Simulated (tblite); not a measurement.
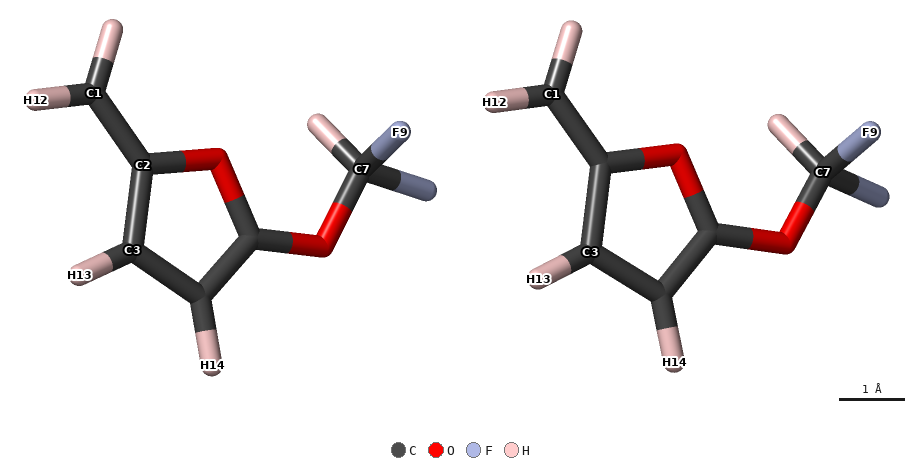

Two geometries of C6H5F2O2 (multiplicity 2), drawn at one scale. One is the start of a relaxation, the other its converged end. A stick model, seen at a tilt.

Method: tblite 0.8.0, GFN2-xTB geometry optimisation, gas phase. 

Which of the two is the end point?

Answer. The right one is the relaxed one. Over 56 geometry steps the energy falls by 0.201 eV. The largest move after the best rigid fit is that of an F atom, 0.19 Å. By element the largest moves are F 0.19 Å, O 0.10 Å, C 0.10 Å, H 0.09 Å. Near-neighbour distances that change, for instance: C–O 1.420 → 1.361 Å, C–C 1.397 → 1.360 Å, C–O 1.325 → 1.359 Å, C–F 1.363 → 1.337 Å. Bond angles that change, for instance: C–C–O 132.0° → 127.9°, F–C–H 111.0° → 107.7°, O–C–F 108.7° → 111.1°.

Time and hardware: the GFN2-xTB geometry optimisation behind this (15 atoms in its input) took 0.36 s of wall time on one thread of Arm Neoverse V1, with a peak memory of 0.18 GiB. The host was shared with other jobs.
